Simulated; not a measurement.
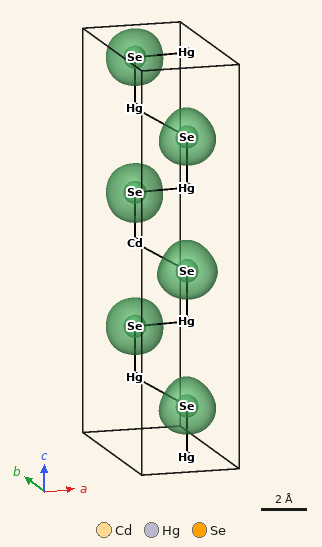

Figure 1: CdHg$_{5}$Se$_{6}$. Isosurface of the ELF at 0.6 (green), seen at an oblique angle. Core shells and regions of very low density are left out. Sticks mark near contacts.

Space group P3m1; a structure generated by program, which may or may not match a known phase.

Theory: DFT PBE, scalar-relativistic, plane waves, PAW.

Core electrons are frozen (PAW), and the valence fields are smoothed inside the atomic spheres.

Identify the bonds, lone pairs and shells in this picture.

Answer. The surface consists of six regions wrapped around Se (the valence shell of each), counted in one cell of 12 atoms. Regions shared between cells count once.

Values along some short contacts:
Cd–Se (2.69 Å): the ELF is about 0.40 at the midpoint and 0.15 at its lowest between the atoms. Hg–Se (2.71 Å): the ELF is about 0.35 at the midpoint and 0.20 at its lowest between the atoms.

Cost: the PBE cell relaxation behind this (12 atoms in its input) took 1.7 min of wall time on 4 threads of Intel Xeon Platinum 8259CL (Skylake/Cascade Lake), with a peak memory of 2 GiB. The host was shared with other jobs. The program was a development build.
